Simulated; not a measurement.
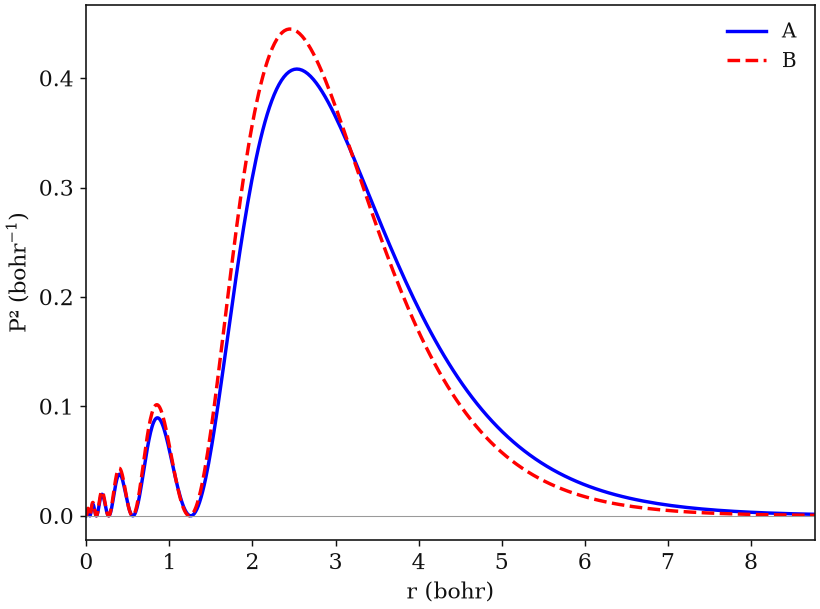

Two nuclei with the same 116 electrons, [Rn] 5f14 6d10 7s2 7p4, were computed: Z = 115.8 with 116 electrons; Z = 116.2 with 116 electrons. Method: scalar-relativistic Kohn-Sham, LDA (Slater exchange, Perdew-Wang correlation), spin-unpolarised, spherical densities, finite nucleus; computed with the in-house radial solver.

The plot shows P² of the 7p orbital in both runs (large components where relativistic).

### Which curve belongs to which run?

A is Z = 115.8 with 116 electrons (⟨r⟩ = 3.13 bohr, eigenvalue −3.98 eV); B is Z = 116.2 with 116 electrons (⟨r⟩ = 2.95 bohr, eigenvalue −6.93 eV). The larger nuclear charge pulls the orbital in.

Time and hardware: two timed runs behind this took 0.24 s of wall time each, on one thread (processor not recorded).
